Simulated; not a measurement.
Run report: CH₆GaN, molecular dynamics (part 1 of 4)

- system: CH₆GaN
- method: RKS r2SCAN-D4/def2-SVP

It belongs to a series of runs on one base structure; here: dynamics from the highest image of the converged band. Figures and captions count atoms from 1; the log counts them from 0 in places.

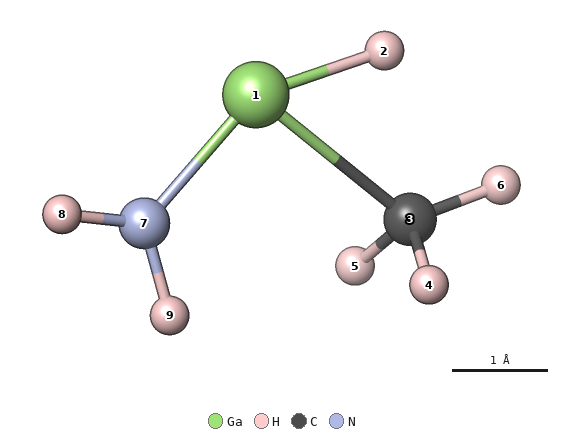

**Figure 1.** The starting structure (ball-and-stick view, seen at a tilt; atoms are numbered from 1 in the order of the input). Sticks mark near contacts. Bond lengths as drawn: C–Ga 2.29 Å, C–H 1.10 Å, Ga–H 1.53 Å, Ga–N 1.80 Å and H–N 1.01 to 1.02 Å.

### The input
```yaml
crystal:
  periodic: [false, false, false]
  atoms:
    - { symbol: Ga, position_ang: [-0.367925, -0.081607, 0.886243] }
    - { symbol: H, position_ang: [0.916857, -0.000757, 1.707402] }
    - { symbol: C, position_ang: [1.76501, 0.064772, 0.075497] }
    - { symbol: H, position_ang: [1.813056, -0.867032, -0.514112] }
    - { symbol: H, position_ang: [1.66797, 0.952806, -0.571778] }
    - { symbol: H, position_ang: [2.674311, 0.15385, 0.68767] }
    - { symbol: "N", position_ang: [-1.128506, 0.008547, -0.743205] }
    - { symbol: H, position_ang: [-2.116357, -0.16251, -0.890837] }
    - { symbol: H, position_ang: [-0.586816, -0.068166, -1.59968] }
basis:
  gaussian: { orbitals: def2-SVP }
hamiltonian:
  xc: r2scan
  dispersion: d4
md:
  timestep: 0.5
  n_steps: 200
  ensemble: nve
  temperature: 100.0
  initial_velocities: maxwell_boltzmann
  seed: 6867
```

Machine: 2 threads of Arm Neoverse V2, 24 GiB of memory available, shared host.

Command:
```bash
dft run input.yaml --threads 2 --pin off --max-ram 3072MiB --backend cpu --events-out ev --progress --plain --runs-dir out
```

### What the program printed
```
Engine: dft, aarch64-unknown-linux-gnu
Functional definition: r2SCAN
  parameter k0 = 0.174
  parameter k1 = 0.065
  parameter a1 = 4.9479
  exchange = r2scan_x(k0 = k0, k1 = k1, a1 = a1)
  correlation = r2scan_c
1033 factors; their error is unknown
mean field evaluation 1: about -54974.0994 eV, gradient 8.2e1 eV
mean field evaluation 2: about -54915.7624 eV, gradient 1.5e2 eV
mean field evaluation 4: about -54987.8058 eV, gradient 2.7e1 eV
mean field evaluation 8: about -54990.0443 eV, gradient 1.5e-1 eV
mean field evaluation 16: about -54990.0002 eV, gradient 8.9e-4 eV
mean field -54990.00020466 eV, -2020.8452339603 hartree, gradient 3.3e-5 eV, S^2 0.000000; 0 other end points of the search recorded, 0 dependent functions left out
the calculation of the forces begins
reference -54990.00021500 eV, -2020.8452343404 hartree; 25, 25 occupied and 65, 65 virtual orbitals, 1033 factors
md step     0: t =     0.00 fs  T =   100.0 K  F+E_penalty+E_count = -54990.03415224 eV  E_kin = 0.090482 eV  conserved = -54989.94367024 eV  (29 SCF iters)
these checks for a lower state are left out or cut short: starts, cluster_reference, orbital_swaps, neighbouring_geometries, increment
1033 factors; their error is unknown
mean field -54989.99863612 eV, -2020.8451763175 hartree, gradient 2.3e-5 eV, S^2 0.000000; 0 other end points of the search recorded, 0 dependent functions left out
the calculation of the forces begins
reference -54989.99864645 eV, -2020.8451766972 hartree; 25, 25 occupied and 65, 65 virtual orbitals, 1033 factors
md step     1: t =     0.50 fs  T =    98.3 K  F+E_penalty+E_count = -54990.03258401 eV  E_kin = 0.088942 eV  conserved = -54989.94364174 eV  (31 SCF iters)
[... from here on the SCF iterations and repeated set-up lines of each step are left out, up to the last step ...]
md step     2: t =     1.00 fs  T =    93.6 K  F+E_penalty+E_count = -54990.02822129 eV  E_kin = 0.084653 eV  conserved = -54989.94356874 eV  (31 SCF iters)
md step     3: t =     1.50 fs  T =    87.0 K  F+E_penalty+E_count = -54990.02219281 eV  E_kin = 0.078716 eV  conserved = -54989.94347660 eV  (31 SCF iters)
md step     4: t =     2.00 fs  T =    80.2 K  F+E_penalty+E_count = -54990.01592507 eV  E_kin = 0.072526 eV  conserved = -54989.94339869 eV  (32 SCF iters)
md step     5: t =     2.50 fs  T =    74.3 K  F+E_penalty+E_count = -54990.01062724 eV  E_kin = 0.067265 eV  conserved = -54989.94336274 eV  (31 SCF iters)
md step     6: t =     3.00 fs  T =    70.2 K  F+E_penalty+E_count = -54990.00686643 eV  E_kin = 0.063489 eV  conserved = -54989.94337786 eV  (31 SCF iters)
md step     7: t =     3.50 fs  T =    67.4 K  F+E_penalty+E_count = -54990.00442178 eV  E_kin = 0.060990 eV  conserved = -54989.94343181 eV  (31 SCF iters)
md step     8: t =     4.00 fs  T =    65.2 K  F+E_penalty+E_count = -54990.00247292 eV  E_kin = 0.058976 eV  conserved = -54989.94349664 eV  (31 SCF iters)
md step     9: t =     4.50 fs  T =    62.4 K  F+E_penalty+E_count = -54990.00002850 eV  E_kin = 0.056487 eV  conserved = -54989.94354195 eV  (32 SCF iters)
md step    10: t =     5.00 fs  T =    58.4 K  F+E_penalty+E_count = -54989.99639534 eV  E_kin = 0.052848 eV  conserved = -54989.94354757 eV  (32 SCF iters)
md step    11: t =     5.50 fs  T =    53.0 K  F+E_penalty+E_count = -54989.99149250 eV  E_kin = 0.047982 eV  conserved = -54989.94351052 eV  (32 SCF iters)
md step    12: t =     6.00 fs  T =    46.9 K  F+E_penalty+E_count = -54989.98590127 eV  E_kin = 0.042457 eV  conserved = -54989.94344428 eV  (32 SCF iters)
md step    13: t =     6.50 fs  T =    41.2 K  F+E_penalty+E_count = -54989.98065791 eV  E_kin = 0.037286 eV  conserved = -54989.94337236 eV  (32 SCF iters)
md step    14: t =     7.00 fs  T =    37.1 K  F+E_penalty+E_count = -54989.97688737 eV  E_kin = 0.033568 eV  conserved = -54989.94331948 eV  (32 SCF iters)
md step    15: t =     7.50 fs  T =    35.5 K  F+E_penalty+E_count = -54989.97541674 eV  E_kin = 0.032114 eV  conserved = -54989.94330316 eV  (32 SCF iters)
md step    16: t =     8.00 fs  T =    36.7 K  F+E_penalty+E_count = -54989.97649934 eV  E_kin = 0.033171 eV  conserved = -54989.94332860 eV  (32 SCF iters)
md step    17: t =     8.50 fs  T =    40.2 K  F+E_penalty+E_count = -54989.97973279 eV  E_kin = 0.036345 eV  conserved = -54989.94338734 eV  (31 SCF iters)
md step    18: t =     9.00 fs  T =    45.0 K  F+E_penalty+E_count = -54989.98418897 eV  E_kin = 0.040728 eV  conserved = -54989.94346145 eV  (30 SCF iters)
md step    19: t =     9.50 fs  T =    49.9 K  F+E_penalty+E_count = -54989.98870170 eV  E_kin = 0.045173 eV  conserved = -54989.94352852 eV  (32 SCF iters)
md step    20: t =    10.00 fs  T =    53.8 K  F+E_penalty+E_count = -54989.99221674 eV  E_kin = 0.048647 eV  conserved = -54989.94356971 eV  (32 SCF iters)
md step    21: t =    10.50 fs  T =    55.8 K  F+E_penalty+E_count = -54989.99408765 eV  E_kin = 0.050512 eV  conserved = -54989.94357530 eV  (32 SCF iters)
md step    22: t =    11.00 fs  T =    56.0 K  F+E_penalty+E_count = -54989.99422814 eV  E_kin = 0.050681 eV  conserved = -54989.94354724 eV  (32 SCF iters)
md step    23: t =    11.50 fs  T =    54.8 K  F+E_penalty+E_count = -54989.99308054 eV  E_kin = 0.049583 eV  conserved = -54989.94349797 eV  (33 SCF iters)
md step    24: t =    12.00 fs  T =    53.0 K  F+E_penalty+E_count = -54989.99141938 eV  E_kin = 0.047973 eV  conserved = -54989.94344631 eV  (32 SCF iters)
md step    25: t =    12.50 fs  T =    51.6 K  F+E_penalty+E_count = -54989.99005850 eV  E_kin = 0.046648 eV  conserved = -54989.94341028 eV  (32 SCF iters)
md step    26: t =    13.00 fs  T =    51.0 K  F+E_penalty+E_count = -54989.98956439 eV  E_kin = 0.046162 eV  conserved = -54989.94340197 eV  (31 SCF iters)
md step    27: t =    13.50 fs  T =    51.6 K  F+E_penalty+E_count = -54989.99007073 eV  E_kin = 0.046648 eV  conserved = -54989.94342235 eV  (31 SCF iters)
md step    28: t =    14.00 fs  T =    52.8 K  F+E_penalty+E_count = -54989.99126349 eV  E_kin = 0.047802 eV  conserved = -54989.94346159 eV  (31 SCF iters)
md step    29: t =    14.50 fs  T =    54.2 K  F+E_penalty+E_count = -54989.99253644 eV  E_kin = 0.049034 eV  conserved = -54989.94350222 eV  (32 SCF iters)
md step    30: t =    15.00 fs  T =    55.0 K  F+E_penalty+E_count = -54989.99325643 eV  E_kin = 0.049729 eV  conserved = -54989.94352725 eV  (32 SCF iters)
md step    31: t =    15.50 fs  T =    54.7 K  F+E_penalty+E_count = -54989.99302874 eV  E_kin = 0.049503 eV  conserved = -54989.94352590 eV  (32 SCF iters)
md step    32: t =    16.00 fs  T =    53.5 K  F+E_penalty+E_count = -54989.99186684 eV  E_kin = 0.048370 eV  conserved = -54989.94349699 eV  (32 SCF iters)
md step    33: t =    16.50 fs  T =    51.7 K  F+E_penalty+E_count = -54989.99021467 eV  E_kin = 0.046767 eV  conserved = -54989.94344809 eV  (32 SCF iters)
md step    34: t =    17.00 fs  T =    50.2 K  F+E_penalty+E_count = -54989.98883263 eV  E_kin = 0.045441 eV  conserved = -54989.94339173 eV  (31 SCF iters)
md step    35: t =    17.50 fs  T =    50.0 K  F+E_penalty+E_count = -54989.98860377 eV  E_kin = 0.045263 eV  conserved = -54989.94334077 eV  (31 SCF iters)
md step    36: t =    18.00 fs  T =    52.0 K  F+E_penalty+E_count = -54989.99033240 eV  E_kin = 0.047028 eV  conserved = -54989.94330468 eV  (31 SCF iters)
md step    37: t =    18.50 fs  T =    56.7 K  F+E_penalty+E_count = -54989.99459310 eV  E_kin = 0.051305 eV  conserved = -54989.94328787 eV  (30 SCF iters)
md step    38: t =    19.00 fs  T =    64.5 K  F+E_penalty+E_count = -54990.00165751 eV  E_kin = 0.058368 eV  conserved = -54989.94328995 eV  (31 SCF iters)
md step    39: t =    19.50 fs  T =    75.4 K  F+E_penalty+E_count = -54990.01149790 eV  E_kin = 0.068191 eV  conserved = -54989.94330687 eV  (31 SCF iters)
md step    40: t =    20.00 fs  T =    89.0 K  F+E_penalty+E_count = -54990.02385253 eV  E_kin = 0.080521 eV  conserved = -54989.94333148 eV  (31 SCF iters)
md step    41: t =    20.50 fs  T =   105.0 K  F+E_penalty+E_count = -54990.03834285 eV  E_kin = 0.094989 eV  conserved = -54989.94335370 eV  (31 SCF iters)
md step    42: t =    21.00 fs  T =   123.0 K  F+E_penalty+E_count = -54990.05463768 eV  E_kin = 0.111276 eV  conserved = -54989.94336125 eV  (31 SCF iters)
md step    43: t =    21.50 fs  T =   142.9 K  F+E_penalty+E_count = -54990.07265020 eV  E_kin = 0.129308 eV  conserved = -54989.94334226 eV  (31 SCF iters)
md step    44: t =    22.00 fs  T =   165.2 K  F+E_penalty+E_count = -54990.09272337 eV  E_kin = 0.149433 eV  conserved = -54989.94329017 eV  (31 SCF iters)
md step    45: t =    22.50 fs  T =   190.7 K  F+E_penalty+E_count = -54990.11572914 eV  E_kin = 0.172521 eV  conserved = -54989.94320845 eV  (31 SCF iters)
md step    46: t =    23.00 fs  T =   220.9 K  F+E_penalty+E_count = -54990.14301157 eV  E_kin = 0.199900 eV  conserved = -54989.94311189 eV  (31 SCF iters)
md step    47: t =    23.50 fs  T =   257.7 K  F+E_penalty+E_count = -54990.17615866 eV  E_kin = 0.233137 eV  conserved = -54989.94302188 eV  (31 SCF iters)
md step    48: t =    24.00 fs  T =   302.5 K  F+E_penalty+E_count = -54990.21667208 eV  E_kin = 0.273713 eV  conserved = -54989.94295907 eV  (31 SCF iters)
md step    49: t =    24.50 fs  T =   356.7 K  F+E_penalty+E_count = -54990.26565842 eV  E_kin = 0.322724 eV  conserved = -54989.94293415 eV  (30 SCF iters)
md step    50: t =    25.00 fs  T =   420.8 K  F+E_penalty+E_count = -54990.32367017 eV  E_kin = 0.380726 eV  conserved = -54989.94294465 eV  (30 SCF iters)
md step    51: t =    25.50 fs  T =   494.9 K  F+E_penalty+E_count = -54990.39074863 eV  E_kin = 0.447770 eV  conserved = -54989.94297824 eV  (31 SCF iters)
md step    52: t =    26.00 fs  T =   578.7 K  F+E_penalty+E_count = -54990.46662373 eV  E_kin = 0.523604 eV  conserved = -54989.94301969 eV  (31 SCF iters)
md step    53: t =    26.50 fs  T =   671.8 K  F+E_penalty+E_count = -54990.55095900 eV  E_kin = 0.607899 eV  conserved = -54989.94306048 eV  (31 SCF iters, 3 dispersion substeps)
md step    54: t =    27.00 fs  T =   774.1 K  F+E_penalty+E_count = -54990.64350704 eV  E_kin = 0.700405 eV  conserved = -54989.94310234 eV  (31 SCF iters, 3 dispersion substeps)
md step    55: t =    27.50 fs  T =   885.2 K  F+E_penalty+E_count = -54990.74409859 eV  E_kin = 0.800941 eV  conserved = -54989.94315782 eV  (31 SCF iters, 3 dispersion substeps)
md step    56: t =    28.00 fs  T =  1004.9 K  F+E_penalty+E_count = -54990.85245680 eV  E_kin = 0.909210 eV  conserved = -54989.94324681 eV  (30 SCF iters, 3 dispersion substeps)
md step    57: t =    28.50 fs  T =  1132.3 K  F+E_penalty+E_count = -54990.96789504 eV  E_kin = 1.024508 eV  conserved = -54989.94338749 eV  (28 SCF iters, 3 dispersion substeps)
md step    58: t =    29.00 fs  T =  1265.9 K  F+E_penalty+E_count = -54991.08901435 eV  E_kin = 1.145425 eV  conserved = -54989.94358944 eV  (31 SCF iters, 3 dispersion substeps)
md step    59: t =    29.50 fs  T =  1403.2 K  F+E_penalty+E_count = -54991.21352618 eV  E_kin = 1.269680 eV  conserved = -54989.94384600 eV  (30 SCF iters, 3 dispersion substeps)
md step    60: t =    30.00 fs  T =  1540.8 K  F+E_penalty+E_count = -54991.33830028 eV  E_kin = 1.394162 eV  conserved = -54989.94413818 eV  (30 SCF iters, 3 dispersion substeps)
md step    61: t =    30.50 fs  T =  1674.6 K  F+E_penalty+E_count = -54991.45962585 eV  E_kin = 1.515189 eV  conserved = -54989.94443672 eV  (30 SCF iters, 3 dispersion substeps)
md step    62: t =    31.00 fs  T =  1800.3 K  F+E_penalty+E_count = -54991.57364752 eV  E_kin = 1.628943 eV  conserved = -54989.94470499 eV  (29 SCF iters, 3 dispersion substeps)
md step    63: t =    31.50 fs  T =  1914.2 K  F+E_penalty+E_count = -54991.67688553 eV  E_kin = 1.731971 eV  conserved = -54989.94491501 eV  (30 SCF iters, 3 dispersion substeps)
md step    64: t =    32.00 fs  T =  2013.3 K  F+E_penalty+E_count = -54991.76668996 eV  E_kin = 1.821646 eV  conserved = -54989.94504434 eV  (30 SCF iters, 3 dispersion substeps)
md step    65: t =    32.50 fs  T =  2096.0 K  F+E_penalty+E_count = -54991.84156129 eV  E_kin = 1.896469 eV  conserved = -54989.94509266 eV  (30 SCF iters, 3 dispersion substeps)
md step    66: t =    33.00 fs  T =  2161.9 K  F+E_penalty+E_count = -54991.90119167 eV  E_kin = 1.956121 eV  conserved = -54989.94507074 eV  (30 SCF iters, 3 dispersion substeps)
md step    67: t =    33.50 fs  T =  2211.8 K  F+E_penalty+E_count = -54991.94629728 eV  E_kin = 2.001298 eV  conserved = -54989.94499974 eV  (30 SCF iters, 3 dispersion substeps)
md step    68: t =    34.00 fs  T =  2247.3 K  F+E_penalty+E_count = -54991.97828236 eV  E_kin = 2.033372 eV  conserved = -54989.94491050 eV  (30 SCF iters, 3 dispersion substeps)
md step    69: t =    34.50 fs  T =  2270.0 K  F+E_penalty+E_count = -54991.99878558 eV  E_kin = 2.053958 eV  conserved = -54989.94482752 eV  (30 SCF iters, 3 dispersion substeps)
md step    70: t =    35.00 fs  T =  2281.7 K  F+E_penalty+E_count = -54992.00930254 eV  E_kin = 2.064538 eV  conserved = -54989.94476430 eV  (30 SCF iters, 3 dispersion substeps)
md step    71: t =    35.50 fs  T =  2283.6 K  F+E_penalty+E_count = -54992.01098318 eV  E_kin = 2.066262 eV  conserved = -54989.94472141 eV  (30 SCF iters, 3 dispersion substeps)
md step    72: t =    36.00 fs  T =  2276.6 K  F+E_penalty+E_count = -54992.00463497 eV  E_kin = 2.059949 eV  conserved = -54989.94468563 eV  (30 SCF iters, 3 dispersion substeps)
md step    73: t =    36.50 fs  T =  2261.5 K  F+E_penalty+E_count = -54991.99092564 eV  E_kin = 2.046287 eV  conserved = -54989.94463848 eV  (30 SCF iters, 3 dispersion substeps)
md step    74: t =    37.00 fs  T =  2239.2 K  F+E_penalty+E_count = -54991.97066769 eV  E_kin = 2.026102 eV  conserved = -54989.94456544 eV  (30 SCF iters, 3 dispersion substeps)
md step    75: t =    37.50 fs  T =  2211.0 K  F+E_penalty+E_count = -54991.94503808 eV  E_kin = 2.000573 eV  conserved = -54989.94446495 eV  (30 SCF iters, 3 dispersion substeps)
md step    76: t =    38.00 fs  T =  2178.6 K  F+E_penalty+E_count = -54991.91562336 eV  E_kin = 1.971277 eV  conserved = -54989.94434656 eV  (29 SCF iters, 3 dispersion substeps)
md step    77: t =    38.50 fs  T =  2144.1 K  F+E_penalty+E_count = -54991.88427295 eV  E_kin = 1.940043 eV  conserved = -54989.94422975 eV  (30 SCF iters, 3 dispersion substeps)
md step    78: t =    39.00 fs  T =  2109.5 K  F+E_penalty+E_count = -54991.85280795 eV  E_kin = 1.908673 eV  conserved = -54989.94413455 eV  (30 SCF iters, 3 dispersion substeps)
md step    79: t =    39.50 fs  T =  2076.3 K  F+E_penalty+E_count = -54991.82271159 eV  E_kin = 1.878637 eV  conserved = -54989.94407461 eV  (30 SCF iters, 3 dispersion substeps)
md step    80: t =    40.00 fs  T =  2045.6 K  F+E_penalty+E_count = -54991.79491465 eV  E_kin = 1.850861 eV  conserved = -54989.94405412 eV  (30 SCF iters, 3 dispersion substeps)
md step    81: t =    40.50 fs  T =  2017.7 K  F+E_penalty+E_count = -54991.76973140 eV  E_kin = 1.825664 eV  conserved = -54989.94406768 eV  (30 SCF iters, 3 dispersion substeps)
md step    82: t =    41.00 fs  T =  1992.5 K  F+E_penalty+E_count = -54991.74694327 eV  E_kin = 1.802839 eV  conserved = -54989.94410413 eV  (30 SCF iters, 3 dispersion substeps)
md step    83: t =    41.50 fs  T =  1969.3 K  F+E_penalty+E_count = -54991.72597530 eV  E_kin = 1.781824 eV  conserved = -54989.94415130 eV  (30 SCF iters, 3 dispersion substeps)
md step    84: t =    42.00 fs  T =  1947.2 K  F+E_penalty+E_count = -54991.70609144 eV  E_kin = 1.761892 eV  conserved = -54989.94419896 eV  (30 SCF iters, 3 dispersion substeps)
md step    85: t =    42.50 fs  T =  1925.6 K  F+E_penalty+E_count = -54991.68656345 eV  E_kin = 1.742324 eV  conserved = -54989.94423938 eV  (30 SCF iters, 3 dispersion substeps)
md step    86: t =    43.00 fs  T =  1903.7 K  F+E_penalty+E_count = -54991.66679142 eV  E_kin = 1.722521 eV  conserved = -54989.94427056 eV  (30 SCF iters, 3 dispersion substeps)
md step    87: t =    43.50 fs  T =  1881.1 K  F+E_penalty+E_count = -54991.64634079 eV  E_kin = 1.702046 eV  conserved = -54989.94429522 eV  (30 SCF iters, 3 dispersion substeps)
md step    88: t =    44.00 fs  T =  1857.3 K  F+E_penalty+E_count = -54991.62488847 eV  E_kin = 1.680567 eV  conserved = -54989.94432173 eV  (30 SCF iters, 3 dispersion substeps)
md step    89: t =    44.50 fs  T =  1832.1 K  F+E_penalty+E_count = -54991.60208949 eV  E_kin = 1.657730 eV  conserved = -54989.94435974 eV  (30 SCF iters, 3 dispersion substeps)
md step    90: t =    45.00 fs  T =  1804.7 K  F+E_penalty+E_count = -54991.57739621 eV  E_kin = 1.632974 eV  conserved = -54989.94442253 eV  (30 SCF iters, 3 dispersion substeps)
md step    91: t =    45.50 fs  T =  1774.2 K  F+E_penalty+E_count = -54991.54986362 eV  E_kin = 1.605348 eV  conserved = -54989.94451592 eV  (30 SCF iters, 3 dispersion substeps)
md step    92: t =    46.00 fs  T =  1739.0 K  F+E_penalty+E_count = -54991.51807319 eV  E_kin = 1.573440 eV  conserved = -54989.94463315 eV  (30 SCF iters, 3 dispersion substeps)
md step    93: t =    46.50 fs  T =  1697.0 K  F+E_penalty+E_count = -54991.48023748 eV  E_kin = 1.535482 eV  conserved = -54989.94475510 eV  (30 SCF iters, 3 dispersion substeps)
md step    94: t =    47.00 fs  T =  1646.3 K  F+E_penalty+E_count = -54991.43448225 eV  E_kin = 1.489624 eV  conserved = -54989.94485859 eV  (29 SCF iters, 3 dispersion substeps)
md step    95: t =    47.50 fs  T =  1585.2 K  F+E_penalty+E_count = -54991.37922435 eV  E_kin = 1.434307 eV  conserved = -54989.94491745 eV  (29 SCF iters, 3 dispersion substeps)
md step    96: t =    48.00 fs  T =  1512.6 K  F+E_penalty+E_count = -54991.31355858 eV  E_kin = 1.368642 eV  conserved = -54989.94491689 eV  (30 SCF iters, 3 dispersion substeps)
md step    97: t =    48.50 fs  T =  1428.6 K  F+E_penalty+E_count = -54991.23750875 eV  E_kin = 1.292655 eV  conserved = -54989.94485388 eV  (30 SCF iters, 3 dispersion substeps)
md step    98: t =    49.00 fs  T =  1334.4 K  F+E_penalty+E_count = -54991.15211804 eV  E_kin = 1.207394 eV  conserved = -54989.94472424 eV  (30 SCF iters, 3 dispersion substeps)
md step    99: t =    49.50 fs  T =  1232.2 K  F+E_penalty+E_count = -54991.05948947 eV  E_kin = 1.114955 eV  conserved = -54989.94453478 eV  (30 SCF iters, 3 dispersion substeps)
md step   100: t =    50.00 fs  T =  1125.6 K  F+E_penalty+E_count = -54990.96274964 eV  E_kin = 1.018462 eV  conserved = -54989.94428756 eV  (30 SCF iters, 3 dispersion substeps)
md step   101: t =    50.50 fs  T =  1019.0 K  F+E_penalty+E_count = -54990.86601383 eV  E_kin = 0.922031 eV  conserved = -54989.94398332 eV  (30 SCF iters, 3 dispersion substeps)
md step   102: t =    51.00 fs  T =   918.1 K  F+E_penalty+E_count = -54990.77436780 eV  E_kin = 0.830744 eV  conserved = -54989.94362377 eV  (30 SCF iters, 3 dispersion substeps)
md step   103: t =    51.50 fs  T =   829.5 K  F+E_penalty+E_count = -54990.69377850 eV  E_kin = 0.750548 eV  conserved = -54989.94323032 eV  (30 SCF iters, 3 dispersion substeps)
```

The r2SCAN-D4/def2-SVP dynamics run behind this (9 atoms in its input) took 8.3 min (wall time) on 2 threads of Arm Neoverse V2. The machine was shared, so the time is rough. The program was a development build.
